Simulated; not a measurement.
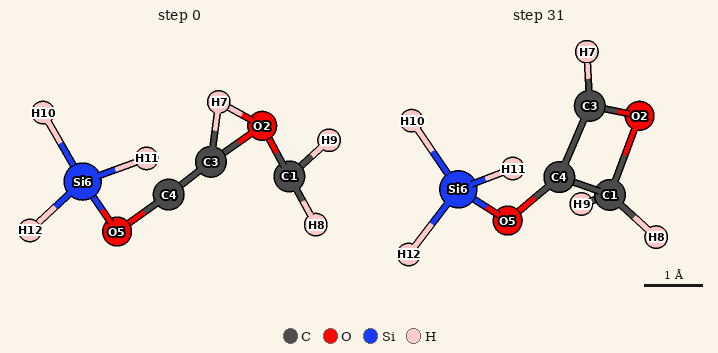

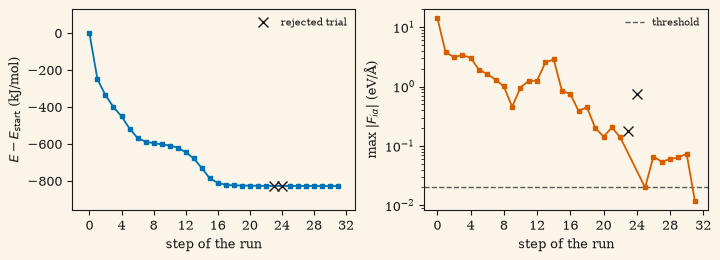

First and last geometry of a relaxation of C3H6O2Si, with the history of the run. A ball-and-stick model, seen from a free direction.

The run was meant to prepare an end point of a later path (hydrogen shift) calculation, from a guessed geometry; whether the relaxed structure still is that end point isn't judged here.

Level of theory: RKS BLYP-D4/def2-SVP. Settings: no spin polarisation; force threshold 0.02 eV/Å; at most 50 steps.

Did the run converge, and what did it change?

Answer. It converged. After 29 accepted moves (31 points after the start) the energy has fallen by 826.8 kJ/mol. Largest force component: 14 eV/Å at the start, 0.012 eV/Å at the end. The line search rejected the trial steps at points 23, 24 of the run, counted from 0. The atom that moves furthest after the best rigid fit is H9 (2.25 Å). Largest moves by element: H 2.25 Å, C 1.19 Å, O 0.81 Å, Si 0.58 Å. Some distances before and after: C1–C4 3.292 → 1.517 Å, O2–H7 1.371 → 2.201 Å, C1–C3 2.347 → 2.009 Å, C3–C4 1.122 → 1.359 Å. New bonds form, among them: C1–C4 (3.29 → 1.52 Å). Among the angles between lasting bonds that change: O2–C3–C4 176.4° → 96.6°, O2–C3–H7 67.0° → 121.6°, C3–C4–O5 175.9° → 140.5°. Among other motions, torsion angles change about C1–O2 by about 60°. Cost: 36 s on 2 threads of AMD EPYC 9R45 96-Core Processor (Zen 5) (shared host), peak memory 0.26 GiB.

```csv
step,"E − E(0), kJ/mol","largest force component, eV/Å",note
0,0.00,14.2906,
1,-249.31,3.7439,
2,-335.45,3.1447,
3,-400.09,3.3751,
4,-449.56,3.0598,
5,-515.69,1.9291,
6,-567.04,1.6274,
7,-586.64,1.3059,
8,-595.37,1.0034,
9,-601.04,0.4576,
10,-607.69,0.9586,
11,-618.82,1.2487,
12,-643.57,1.2538,
13,-677.18,2.5479,
14,-728.73,2.8601,
16,-809.36,0.7487,
17,-820.56,0.3874,
18,-823.06,0.4496,
19,-824.25,0.2014,
20,-825.00,0.1437,
21,-825.61,0.2046,
22,-826.10,0.1405,
23,-826.04,0.1796,rejected
24,-825.10,0.7430,rejected
25,-826.32,0.0200,
27,-826.57,0.0540,
28,-826.66,0.0602,
29,-826.70,0.0640,
30,-826.73,0.0739,
31,-826.77,0.0117,
```
